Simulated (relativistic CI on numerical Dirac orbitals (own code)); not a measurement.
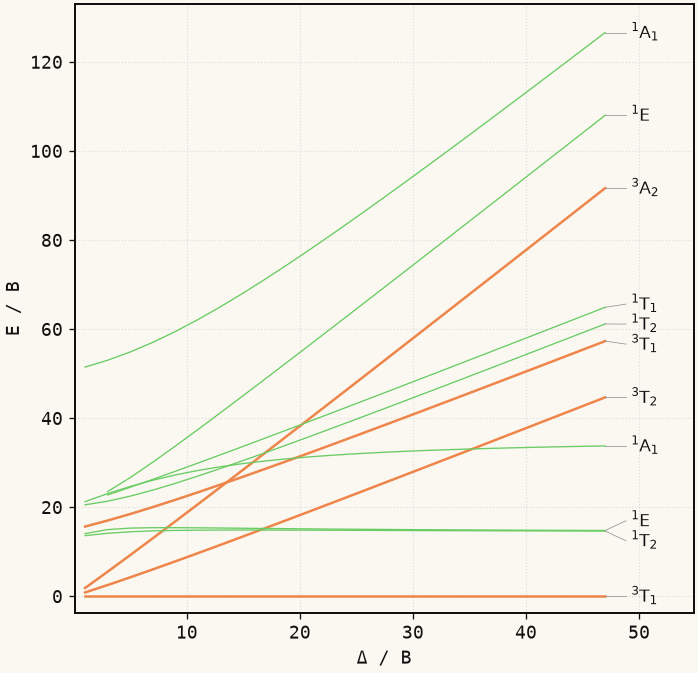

Term energies above the ground term against the cubic field splitting, with B = 1,140 cm⁻¹, C = 4,690 cm⁻¹. Parametric ligand-field model of a d shell (Racah B and C, crystal field, no spin-orbit coupling), computed by exact diagonalisation. Parity subscripts are left off.

**Which d count and geometry does this diagram belong to?**

d² in an octahedral field (d⁸ in a tetrahedral field gives the same diagram). The ground term is ³T₁ over the whole range. At Δ/B = 21.0 the lowest spin-allowed transitions from ³T₁ go to ³T₂ at 21,800 cm⁻¹ (458 nm), ³T₁ at 36,800 cm⁻¹ (271 nm) and ³A₂ at 45,800 cm⁻¹ (218 nm).
